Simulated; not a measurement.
# BeP: a trial structure relaxed, part 2 of 4

Aim: relax BeP from this start, CoSn type (P6/mmm, No. 191), and see where it ends.

DFT PBE, scalar-relativistic, plane waves, PAW. Earlier steps stand in the parts before.

## (3) Relaxing cell and atoms (candidate A)

Input file input.yaml:

```yaml
crystal:
  lattice:
    - [4.6674014424, 0.0, 0.0]
    - [-2.3337007212, 4.0420882188, 0.0]
    - [0.0, 0.0, 3.7657443456]
  atoms:
    - { symbol: Be, position: [0.5, 0.0, 0.0] }
    - { symbol: Be, position: [0.5, 0.5, 0.0] }
    - { symbol: Be, position: [0.0, 0.5, 0.0] }
    - { symbol: P, position: [0.0, 0.0, 0.0] }
    - { symbol: P, position: [0.3333333333, 0.6666666667, 0.5] }
    - { symbol: P, position: [0.6666666667, 0.3333333333, 0.5] }
basis:
  ecutwfc: 420
kpoints:
  mp_grid: { grid: [12, 12, 10] }
hamiltonian:
  xc: pbe
scf:
  occupations: { method: gaussian, width: 0.1 }
output:
  forces: true
  stress: true
  eigenvalues: true
  write_density: true
  write_potential: true
  elf: true
  volumetric_format: npy
relax:
  adjacent_minimum: "off"
  f_tol: 0.01
  max_steps: 80
  cell: { stress_tol: 0.05 }
```

Command:

```console
$ dft run input.yaml --threads 1 --pin off --max-ram 2560MiB --backend cpu --events-out ev --progress --plain --runs-dir out
```

Standard output:

```text
Warning: RAYON_NUM_THREADS=1 ignored (pool sized by the plan → 1); use --threads N
Engine: dft, aarch64-unknown-linux-gnu
Pseudopotentials: kind: paw
Pseudopotential: Be, paw, valence charge 2, recommended cutoff 420 eV (normal), Be.paw
Pseudopotential: P, paw, valence charge 5, recommended cutoff 420 eV (normal), P.paw
Functional definition: PBE
  parameter kappa = 0.804
  parameter beta = 0.06672455060314922
  exchange = pbe_x(kappa = kappa, mu = beta*pi^2/3)
  correlation = pbe_c(beta = beta)
Crystal: 6 atoms, lattice volume = 71.045 Å³
Basis set: ecut = 420 eV, 1387 PW (Γ), exchange–correlation on 64×64×54 points (8 copies of the dense FFT grid, shifted against one another)
Bands: 17, of which v1, the nominal top of the filled ones, is band 11 counted from 1 (10 counted from 0)
Symmetry: 24 space group operations
Space group: P6/mmm (ITA 191), of the structure as read, at distance tolerance 4.1e-5 Å
k-points: 114 of 1440
Non-local potential: Be, projectors of the file, l = 0: 2, l = 1: 2, l = 2: 1
Non-local potential: P, projectors of the file, l = 0: 2, l = 1: 2, l = 2: 2
PAW form: soft (Blöchl's): semilocal exchange-correlation on the pseudo side does not see the compensation charge
PAW one-centre angular grid: Be, 110 points (default); XC on 64 Gauss nodes
PAW one-centre angular grid: P, 110 points (default); XC on 64 Gauss nodes
Initial density: superposition of atomic densities (neutral atoms: chi_scale 0, normalization atom), corrected by the library's trained network
Initial wavefunctions: pseudopotential atomic-orbital guess
Functional: x = pbe(κ = 0.804, μ = 0.2195149727645171), c = pbe(β = 0.06672455060314922)
SCF iter   1: F=—  HF=-2543.255469 eV  |F-HF|=—  |Δ(HF+E_count)|=         —  Δρ=4.29e-3  dr2=2.77e-2  ethr=1.77e-3  ⟨swp⟩=6.9  Hψ=12803  notcnv=0
preconditioner: auto → none  [metal: Δε(μ)=0.010 eV  Ē_g=9.210 eV  σ=0.100 eV  W_gap=0.06  n_scr=8 (ndim 8)  ℏωp=20.2 eV  f_vac=0.000  D(μ)=2.49/eV (n_scr^D=20)  sad-step TF]
SCF iter   2: F=—  HF=-2543.253323 eV  |F-HF|=—  |Δ(HF+E_count)|=   2.15e-3  Δρ=2.57e-3  dr2=1.05e-2  ethr=1.32e-4  ⟨swp⟩=1.0  Hψ=2850  notcnv=0  defer=1
SCF iter   3: F=—  HF=-2543.251584 eV  |F-HF|=—  |Δ(HF+E_count)|=   1.74e-3  Δρ=8.70e-4  dr2=1.30e-3  ethr=5.00e-5  ⟨swp⟩=2.2  Hψ=2569  notcnv=0  defer=1
SCF iter   4: F=—  HF=-2543.251276 eV  |F-HF|=—  |Δ(HF+E_count)|=   3.08e-4  Δρ=3.83e-4  dr2=2.31e-4  ethr=6.21e-6  ⟨swp⟩=1.9  Hψ=2523  notcnv=0  defer=1
SCF iter   5: F=—  HF=-2543.251229 eV  |F-HF|=—  |Δ(HF+E_count)|=   4.74e-5  Δρ=1.14e-4  dr2=2.04e-5  ethr=1.10e-6  ⟨swp⟩=2.0  Hψ=2741  notcnv=0  defer=1
SCF iter   6: F=—  HF=-2543.251160 eV  |F-HF|=—  |Δ(HF+E_count)|=   6.87e-5  Δρ=4.27e-5  dr2=3.13e-6  ethr=9.70e-8  ⟨swp⟩=1.8  Hψ=2508  notcnv=0  defer=1
SCF iter   7: F=-2543.251159 eV  HF=-2543.251159 eV  |F-HF|=7.47e-8  |Δ(HF+E_count)|=   8.24e-7  Δρ=7.57e-6  dr2=9.33e-8  ethr=4.76e-10  ⟨swp⟩=10.6  Hψ=14489  notcnv=0
the search or the solves at the SCF's close seem to have found levels that the self-consistency loop had missed (the run counts 1). By its estimate they hold under 1e-12 electrons; where the run keeps them, the occupations were computed again with them
SCF 1 converged in 7 iterations: F = -2543.251159 eV  dr2 = 9.33e-8
relax step   1: F+E_penalty+E_count = -2543.25115934 eV  Δ(F+E_penalty+E_count) = +0.000e0 eV  max|allowed force component| = 2.961e-16 eV/Å  Δτ_max = 0.0000 Å  P = +2.154 GPa  Ω = 71.045 Å³  (7 SCF iters, dr2 threshold 1.00e-7 eV, accepted)
Crystal: 6 atoms, lattice volume = 71.924 Å³
Initial density: handed on by an earlier stage of this run
Initial wavefunctions: those handed on with the density
iter 1 solved again at ethr=1.24e-5 eV; its pass at ethr=3.10e-3 eV (dr2=2.60e-3 eV) is discarded
SCF iter   1: F=—  HF=-2543.264775 eV  |F-HF|=—  |Δ(HF+E_count)|=         —  Δρ=1.27e-3  dr2=2.70e-3  ethr=1.24e-5  ⟨swp⟩=2.7  Hψ=12718  notcnv=0
preconditioner: auto → none  [metal: Δε(μ)=0.024 eV  Ē_g=9.139 eV  σ=0.100 eV  W_gap=0.14  n_scr=8 (ndim 8)  ℏωp=20.1 eV  f_vac=0.000  D(μ)=2.52/eV (n_scr^D=20)]
SCF iter   2: F=—  HF=-2543.264046 eV  |F-HF|=—  |Δ(HF+E_count)|=   7.29e-4  Δρ=3.37e-4  dr2=9.20e-5  ethr=1.24e-5  ⟨swp⟩=2.3  Hψ=2971  notcnv=0
SCF iter   3: F=—  HF=-2543.263968 eV  |F-HF|=—  |Δ(HF+E_count)|=   7.75e-5  Δρ=1.24e-4  dr2=9.50e-6  ethr=4.38e-7  ⟨swp⟩=1.1  Hψ=2045  notcnv=0
iter 4 did not close the SCF: its close was put off for the readings that it lacked (scf_convergence_deferred on its scf_iter line)
SCF iter   4: F=-2543.263966 eV  HF=-2543.263966 eV  |F-HF|=3.82e-10  |Δ(HF+E_count)|=   1.87e-6  Δρ=9.53e-6  dr2=4.21e-8  ethr=4.52e-8  ⟨swp⟩=2.1  Hψ=3072  notcnv=0
iter 5 did not close the SCF: its close was put off for the readings that it lacked (scf_convergence_deferred on its scf_iter line)
SCF iter   5: F=-2543.263966 eV  HF=-2543.263966 eV  |F-HF|=2.67e-9  |Δ(HF+E_count)|=   6.82e-9  Δρ=2.95e-6  dr2=2.56e-9  ethr=2.00e-10  ⟨swp⟩=2.3  Hψ=3092  notcnv=0
SCF iter   6: F=-2543.263966 eV  HF=-2543.263966 eV  |F-HF|=4.55e-11  |Δ(HF+E_count)|=   3.07e-9  Δρ=3.37e-7  dr2=4.92e-11  ethr=1.22e-11  ⟨swp⟩=5.3  Hψ=10557  notcnv=0
the search or the solves at the SCF's close seem to have found levels that the self-consistency loop had missed (the run counts 1). By its estimate they hold under 1e-12 electrons; where the run keeps them, the occupations were computed again with them
SCF 2 converged in 6 iterations: F = -2543.263966 eV  dr2 = 4.92e-11
relax step   2: F+E_penalty+E_count = -2543.26396646 eV  Δ(F+E_penalty+E_count) = -1.281e-2 eV  max|allowed force component| = 3.701e-16 eV/Å  Δτ_max = 0.0000 Å  P = +0.888 GPa  Ω = 71.924 Å³  energy of the carried Pulay correction = -1.611e-4 eV  (6 SCF iters, dr2 threshold 6.00e-7 eV, accepted)
Crystal: 6 atoms, lattice volume = 72.969 Å³
Basis set: ecut = 420 eV, 1411 PW (Γ), exchange–correlation on 64×64×54 points (8 copies of the dense FFT grid, shifted against one another)
iter 1 solved again at ethr=2.33e-5 eV; its pass at ethr=3.10e-3 eV (dr2=4.89e-3 eV) is discarded
SCF iter   1: F=—  HF=-2543.279617 eV  |F-HF|=—  |Δ(HF+E_count)|=         —  Δρ=2.03e-3  dr2=5.01e-3  ethr=2.33e-5  ⟨swp⟩=1.2  Hψ=13051  notcnv=0
preconditioner: auto → none  [metal: Δε(μ)=0.019 eV  Ē_g=9.051 eV  σ=0.100 eV  W_gap=0.11  n_scr=8 (ndim 8)  ℏωp=19.9 eV  f_vac=0.000  D(μ)=2.87/eV (n_scr^D=20)]
SCF iter   2: F=—  HF=-2543.278587 eV  |F-HF|=—  |Δ(HF+E_count)|=   1.03e-3  Δρ=8.34e-4  dr2=5.39e-4  ethr=2.33e-5  ⟨swp⟩=1.1  Hψ=1995  notcnv=0
SCF iter   3: F=—  HF=-2543.278460 eV  |F-HF|=—  |Δ(HF+E_count)|=   1.27e-4  Δρ=1.62e-4  dr2=2.11e-5  ethr=2.56e-6  ⟨swp⟩=1.2  Hψ=2064  notcnv=0
iter 4 did not close the SCF: its close was put off for the readings that it lacked (scf_convergence_deferred on its scf_iter line)
SCF iter   4: F=-2543.278457 eV  HF=-2543.278457 eV  |F-HF|=5.40e-8  |Δ(HF+E_count)|=   2.59e-6  Δρ=2.43e-5  dr2=3.84e-7  ethr=1.00e-7  ⟨swp⟩=2.5  Hψ=3098  notcnv=0
iter 5 did not close the SCF: its close was put off for the readings that it lacked (scf_convergence_deferred on its scf_iter line)
SCF iter   5: F=-2543.278457 eV  HF=-2543.278457 eV  |F-HF|=1.88e-8  |Δ(HF+E_count)|=   7.33e-8  Δρ=8.05e-6  dr2=1.92e-8  ethr=1.83e-9  ⟨swp⟩=2.4  Hψ=3142  notcnv=0
SCF iter   6: F=-2543.278457 eV  HF=-2543.278457 eV  |F-HF|=3.54e-10  |Δ(HF+E_count)|=   2.15e-8  Δρ=7.05e-7  dr2=6.52e-10  ethr=9.13e-11  ⟨swp⟩=5.9  Hψ=11519  notcnv=0
the search or the solves at the SCF's close seem to have found levels that the self-consistency loop had missed (the run counts 1). By its estimate they hold under 1e-12 electrons; where the run keeps them, the occupations were computed again with them
SCF 3 converged in 6 iterations: F = -2543.278457 eV  dr2 = 6.52e-10
relax step   3: F+E_penalty+E_count = -2543.27845724 eV  Δ(F+E_penalty+E_count) = -1.449e-2 eV  max|allowed force component| = 5.551e-17 eV/Å  Δτ_max = 0.0000 Å  P = -0.351 GPa  Ω = 72.969 Å³  energy of the carried Pulay correction = -3.456e-4 eV  (6 SCF iters, dr2 threshold 6.00e-7 eV, accepted)
[... from here on, the SCF cycles and remarks between the steps are left out ...]
relax step   4: F+E_penalty+E_count = -2543.31472422 eV  Δ(F+E_penalty+E_count) = -3.627e-2 eV  max|allowed force component| = 7.401e-16 eV/Å  Δτ_max = 0.0000 Å  P = -1.702 GPa  Ω = 74.570 Å³  energy of the carried Pulay correction = -6.118e-4 eV  (6 SCF iters, dr2 threshold 6.00e-7 eV, accepted)
relax step   5: F+E_penalty+E_count = -2543.33461395 eV  Δ(F+E_penalty+E_count) = -1.989e-2 eV  max|allowed force component| = 6.538e-16 eV/Å  Δτ_max = 0.0000 Å  P = -1.111 GPa  Ω = 75.051 Å³  energy of the carried Pulay correction = -6.720e-4 eV  (6 SCF iters, dr2 threshold 6.00e-7 eV, accepted)
relax step   6: F+E_penalty+E_count = -2543.33970609 eV  Δ(F+E_penalty+E_count) = -5.092e-3 eV  max|allowed force component| = 3.701e-16 eV/Å  Δτ_max = 0.0000 Å  P = -0.109 GPa  Ω = 73.965 Å³  energy of the carried Pulay correction = -4.831e-4 eV  (5 SCF iters, dr2 threshold 6.00e-7 eV, accepted)
relax step   7: F+E_penalty+E_count = -2543.33994021 eV  Δ(F+E_penalty+E_count) = -2.341e-4 eV  max|allowed force component| = 5.921e-16 eV/Å  Δτ_max = 0.0000 Å  P = +0.046 GPa  Ω = 73.673 Å³  energy of the carried Pulay correction = -4.343e-4 eV  (4 SCF iters, dr2 threshold 1.78e-7 eV, accepted)
relax step   8: F+E_penalty+E_count = -2543.34002050 eV  Δ(F+E_penalty+E_count) = -8.029e-5 eV  max|allowed force component| = 2.961e-16 eV/Å  Δτ_max = 0.0000 Å  P = -0.007 GPa  Ω = 73.775 Å³  energy of the carried Pulay correction = -4.513e-4 eV  (4 SCF iters, dr2 threshold 6.31e-8 eV, accepted)
relax step   9: F+E_penalty+E_count = -2543.34379227 eV  Δ(F+E_penalty+E_count) = -3.772e-3 eV  max|allowed force component| = 5.921e-16 eV/Å  Δτ_max = 0.0000 Å  P = +0.072 GPa  Ω = 73.775 Å³  stress off target by 2.01e-1 GPa  SCF on the basis re-selected at this cell (its energy is not comparable with the rows above)  (5 SCF iters)
relax step  10: F+E_penalty+E_count = -2543.34393108 eV  Δ(F+E_penalty+E_count) = -1.388e-4 eV  max|allowed force component| = 1.480e-16 eV/Å  Δτ_max = 0.0000 Å  P = +0.008 GPa  Ω = 73.905 Å³  energy of the carried Pulay correction = -2.477e-5 eV  (4 SCF iters, dr2 threshold 1.01e-7 eV, accepted)
iter 1 solved again at ethr=2.84e-6 eV; its pass at ethr=3.10e-3 eV (dr2=5.96e-4 eV) is discarded
SCF iter   1: F=—  HF=-2543.343951 eV  |F-HF|=—  |Δ(HF+E_count)|=         —  Δρ=6.14e-6  dr2=1.40e-8  ethr=2.84e-6  ⟨swp⟩=2.5  Hψ=16878  notcnv=0
eigensolver tolerance schedule: the retry pair's looser diagonalisation over-reported the residual by 42619.90 of it (diagonalisation noise at an unbounded share of the residual, at the tolerance the schedule requests for it); recorded, not acted on — ethr = c·dr2/N_el stays at c = 1.0e-1
preconditioner: auto → Kerker (q_TF=auto, 2.212 Å⁻¹)  [metal: Δε(μ)=0.045 eV  Ē_g=8.961 eV  σ=0.100 eV  W_gap=0.25  n_scr=20 (ndim 8)  ℏωp=19.8 eV  f_vac=0.000  D(μ)=1.94/eV (n_scr^D=8)]
SCF iter   2: F=—  HF=-2543.343959 eV  |F-HF|=—  |Δ(HF+E_count)|=   8.04e-6  Δρ=3.29e-6  dr2=4.13e-9  ethr=6.66e-11  ⟨swp⟩=3.5  Hψ=4461  notcnv=0
SCF iter   3: F=—  HF=-2543.343959 eV  |F-HF|=—  |Δ(HF+E_count)|=   3.16e-9  Δρ=1.02e-6  dr2=6.24e-10  ethr=1.97e-11  ⟨swp⟩=2.0  Hψ=3136  notcnv=0
SCF iter   4: F=—  HF=-2543.343959 eV  |F-HF|=—  |Δ(HF+E_count)|=  1.95e-10  Δρ=2.98e-7  dr2=7.71e-11  ethr=2.97e-12  ⟨swp⟩=2.1  Hψ=3137  notcnv=0
SCF iter   5: F=-2543.343959 eV  HF=-2543.343959 eV  |F-HF|=4.09e-12  |Δ(HF+E_count)|=  1.09e-11  Δρ=9.49e-8  dr2=1.03e-11  ethr=1.00e-12  ⟨swp⟩=6.5  Hψ=8521  notcnv=0
SCF 11 converged in 5 iterations: F = -2543.343959 eV  dr2 = 1.03e-11
relax step  11: F+E_penalty+E_count = -2543.34395898 eV  Δ(F+E_penalty+E_count) = -2.790e-5 eV  max|allowed force component| = 2.961e-16 eV/Å  Δτ_max = 0.0000 Å  P = +0.008 GPa  Ω = 73.905 Å³  stress off target by 3.31e-2 GPa  SCF on the basis re-selected at this cell (its energy is not comparable with the rows above)  (5 SCF iters)
basis re-selected at this cell: Δ(F+E_penalty+E_count) = -2.790e-5 eV, ΔP = +0.000 GPa vs the last step (what re-selecting the basis moved, of the pressure what is left beyond the Pulay correction that the steps carried, after the strain that the cell walked since its last selection, with what the two solves' SCF thresholds leave and, on support functions, any second-order correction that the steps lacked; it is no measure of the basis error at this ecutwfc). This SCF's stress stands 3.31e-2 GPa from its target on what of the cell is left free (relax.cell.stress_tol is 5.00e-2 GPa) and its largest allowed force component is 2.96e-16 eV/Å (relax.f_tol is 1.00e-2 eV/Å): within both
SCF converged after 5 iterations
Free energy (F): -2543.343959 eV
Harris-Foulkes:  -2543.343959 eV  (|F-HF|=4.09e-12)
Internal energy: -2543.334268 eV  (E = F + TS)
E sigma→0 (E₀):  -2543.339114 eV
Entropy (-TS):   -0.009691 eV (-1.615 meV/atom)
Fermi energy:    9.104980 eV
--- Per-component energies (eV) ---
  E_band       = 59.802733
  E_kinetic    = 270.622481
  E_local      = -111.973593  (includes V_loc(G=0)·N_el)
  E_nonlocal   = 114.278158
  E_hartree    = 28.716089
  E_xc         = -243.104124
  E_vxc        = -244.112430  (∫ρ·V_xc dr)
  E_paw        = -1886.197289  (= ΣΔE_a)
  E_vpaw       = -26.444077  (= ΣTr[D̂ρ^β])
  E_aug_tail   = 0.000009  (compensation charges beyond the density's cutoff)
  E_ewald      = -715.675999
  E_smearing   = -0.009691  (= −TS)
  E_closure    = 0.000000  (closes the sum)
  Σ components = -2543.343959   (vs F -2543.343959, Δ=0.00e0)
--- Forces (eV/Å), atoms counted from 1 ---
  atom   1  Be    -0.00000000     0.00000000     0.00000000
  atom   2  Be    -0.00000000     0.00000000     0.00000000
  atom   3  Be    -0.00000000     0.00000000     0.00000000
  atom   4  P      0.00000000    -0.00000000     0.00000000
  atom   5  P      0.00000000     0.00000000     0.00000000
  atom   6  P      0.00000000    -0.00000000     0.00000000
  max |Σ_I F_I| component: 3.70e-17 eV/Å
--- Stress (GPa, compression-positive) ---
       -0.004668      -0.000000       0.000000
       -0.000000      -0.004668       0.000000
        0.000000       0.000000       0.033050
  P = ⅓ Tr σ = 0.0079 GPa (0.079 kbar)
--- Band table (eV; the first three rows and the last of 114) ---
  k-point 0: bands = ["-5.6923", "-0.6791", "0.4056", "2.2786", "3.3621", "3.3621", "3.9451", "3.9451", "7.3152", "8.4933", "8.5994", "9.9209", "10.6345", "10.6345", "11.5679", "11.5679", "13.0882"]
  k-point 1: bands = ["-5.6290", "-0.9731", "0.4760", "2.4927", "3.4028", "3.4028", "3.9656", "3.9656", "7.1426", "7.5456", "9.7381", "10.0700", "10.3483", "10.3483", "11.0586", "11.0586", "13.7517"]
  k-point 2: bands = ["-5.4418", "-1.6339", "0.6820", "2.9292", "3.5156", "3.5156", "4.0211", "4.0211", "5.8865", "8.0893", "9.4457", "9.7181", "9.7181", "10.3093", "10.3093", "11.6750", "14.9620"]
  k-point 113: bands = ["-2.5247", "-2.5247", "-2.3250", "0.5889", "0.5889", "2.2224", "6.6595", "6.6595", "8.3463", "8.4249", "8.4249", "11.1805", "12.7944", "12.7944", "13.4143", "14.1031", "14.1031"]
--- Relaxed structure (9 steps of the walk, 9 accepted, 2 SCFs on fresh bases) ---
  F+E_penalty+E_count = -2543.34395898 eV   max|allowed force component| = 2.961e-16 eV/Å   (the final SCF, on the basis selected at the relaxed cell)
  cell:  # Å, volume = 73.9051 Å³
    - [4.518697378817704, -2.17943631831332e-33, 0.0]
    - [-2.259348689408852, 3.9133067220702866, 0.0]
    - [0.0, 0.0, 4.179433948733331]
  atoms:
    - { symbol: Be, position: [0.5, 1.4492600351836242e-34, 0.0] }
    - { symbol: Be, position: [0.5, 0.49999999999999994, 0.0] }
    - { symbol: Be, position: [-2.7755575615628914e-17, 0.49999999999999994, 0.0] }
    - { symbol: P, position: [-1.3702357563879267e-35, 3.4941063861961347e-34, 0.0] }
    - { symbol: P, position: [0.33333333333333326, 0.6666666666666666, 0.49999999999999994] }
    - { symbol: P, position: [0.6666666666666667, 0.33333333333333326, 0.49999999999999994] }
```

It took 98 s on 1 thread of Arm Neoverse V2, shared host; peak memory 0.4 GiB.

Step by step:

| step | E - E(step 1) (eV/cell) | largest force component (eV/Å) | pressure (GPa) | volume (Å³) |
| --- | --- | --- | --- | --- |
| 1 | 0.0000 | 0.0000 | 2.15 | 71.04 |
| 2 | -0.0128 | 0.0000 | 0.89 | 71.92 |
| 3 | -0.0273 | 0.0000 | -0.35 | 72.97 |
| 4 | -0.0636 | 0.0000 | -1.70 | 74.57 |
| 5 | -0.0835 | 0.0000 | -1.11 | 75.05 |
| 6 | -0.0885 | 0.0000 | -0.11 | 73.96 |
| 7 | -0.0888 | 0.0000 | 0.05 | 73.67 |
| 8 | -0.0889 | 0.0000 | -0.01 | 73.78 |
| 9 | -0.0926 | 0.0000 | 0.07 | 73.78 |
| 10 | -0.0928 | 0.0000 | 0.01 | 73.91 |
| 11 | -0.0928 | 0.0000 | 0.01 | 73.91 |

Step 1 is the start. Steps 9, 11 each repeat the geometry before them on a plane-wave basis chosen anew, so the energy can jump there without any move.

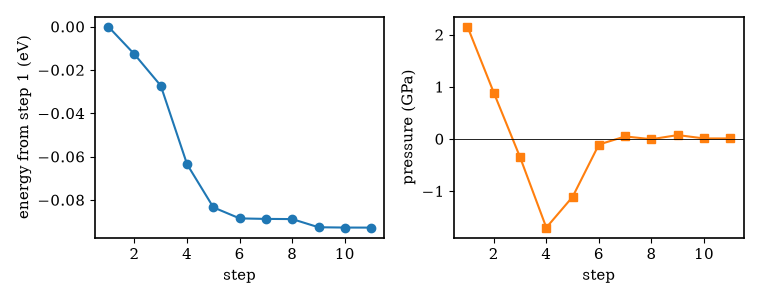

Energy and pressure along the relaxation.

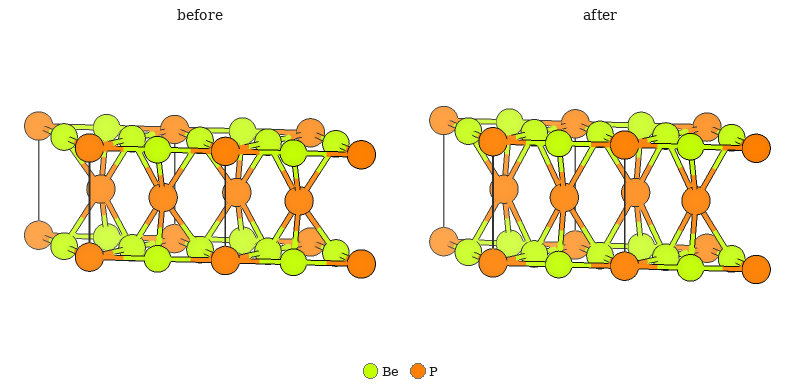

The structure before (left) and after (right) the relaxation, drawn at the same scale.

|  | before | after | change |
| --- | --- | --- | --- |
| a (Å) | 4.667 | 4.519 | -3.2 % |
| b (Å) | 4.667 | 4.519 | -3.2 % |
| c (Å) | 3.766 | 4.179 | +11.0 % |
| volume (Å³/atom) | 11.84 | 12.32 | +4.0 % |
| shortest distance (Å) | 2.315 | 2.259 | -2.4 % |
| space group (0.01 Å) | P6/mmm | P6/mmm | same |

The run keeps the 24 symmetry operations of the start, so it could not have lowered the symmetry.

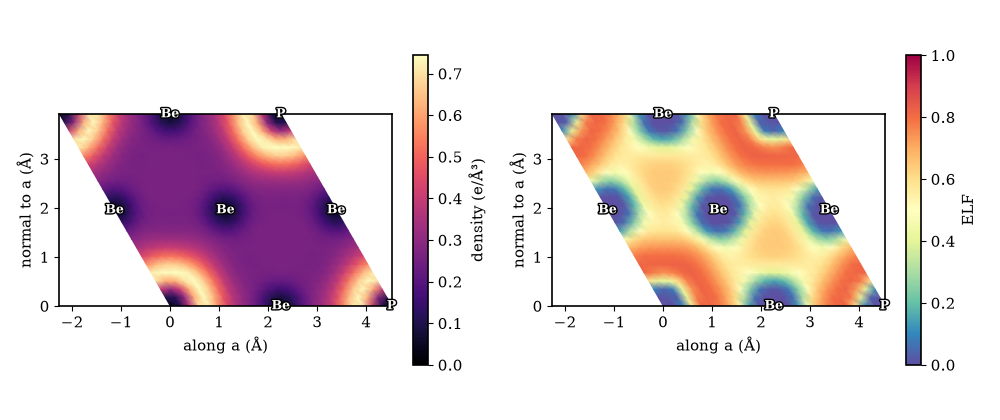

Density (left) and ELF (right) in a lattice plane of the grid's cell (edges 4.52 and 4.52 Å, at 0.000 of the third edge), which holds Be and P. Only atoms in the plane are labelled. Both are smooth fields of the valence electrons: close to the nuclei they are not physical.

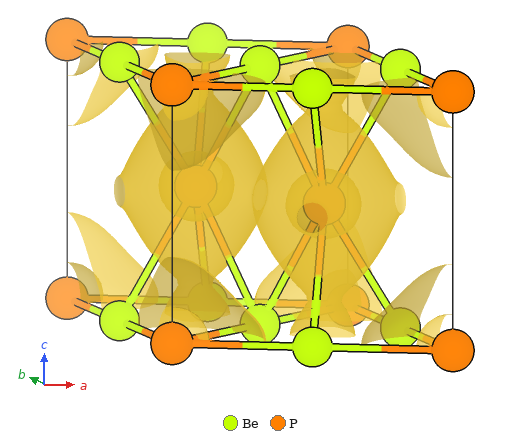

Surface of ELF = 0.59, drawn in one cell.

Outside the cores ELF peaks at 0.85 in the shell around P, 0.7 Å from P; 0.65 between the atoms, 1.2 Å from Be.

## (4) Reference for the rattle test (candidate A)

Input file input.yaml:

```yaml
crystal:
  lattice:
    - [0.0, 0.0, 4.1794339487]
    - [4.5186973788, 0.0, 0.0]
    - [-2.2593486894, 3.9133067221, 0.0]
  atoms:
    - { symbol: Be, position: [0.0, 0.5, 0.0] }
    - { symbol: Be, position: [0.0, 0.5, 0.5] }
    - { symbol: Be, position: [0.0, 0.0, 0.5] }
    - { symbol: P, position: [0.0, 0.0, 0.0] }
    - { symbol: P, position: [0.5, 0.3333333333, 0.6666666667] }
    - { symbol: P, position: [0.5, 0.6666666667, 0.3333333333] }
basis:
  ecutwfc: 420
kpoints:
  mp_grid: { grid: [6, 6, 6] }
hamiltonian:
  xc: pbe
scf:
  occupations: { method: gaussian, width: 0.1 }
output:
  forces: true
  stress: true
  eigenvalues: true
```

Command:

```console
$ dft run input.yaml --threads 1 --pin off --max-ram 2560MiB --backend cpu --events-out ev --progress --plain --runs-dir out
```

Standard output (excerpt; [...] marks lines left out):

```text
[...]
SCF converged after 7 iterations
Free energy (F): -2543.367825 eV
[...]
E sigma→0 (E₀):  -2543.362382 eV
Entropy (-TS):   -0.010886 eV (-1.814 meV/atom)
Fermi energy:    9.100158 eV
[...]
--- Forces (eV/Å), atoms counted from 1 ---
  atom   1  Be     0.00000000     0.00000000     0.00000000
  atom   2  Be     0.00000000     0.00000000     0.00000000
  atom   3  Be    -0.00000000     0.00000000     0.00000000
[...]
--- Stress (GPa, compression-positive) ---
        0.412563       0.000000       0.000000
        0.000000       0.412563       0.000000
        0.000000       0.000000      -1.035290
  P = ⅓ Tr σ = -0.0701 GPa (-0.701 kbar)
--- Band table (eV; the first three rows and the last of 28) ---
  k-point 0: bands = ["-5.6867", "-0.6780", "0.4111", "2.2782", "3.3502", "3.3502", "3.9602", "3.9602", "7.2998", "8.4981", "8.5823", "9.9231", "10.6512", "10.6512", "11.5627", "11.5627", "13.0753"]
[...]
```

It took 2.2 s on 1 thread of Arm Neoverse V2, shared host; peak memory 0.32 GiB.

[end of part 2 of 4]
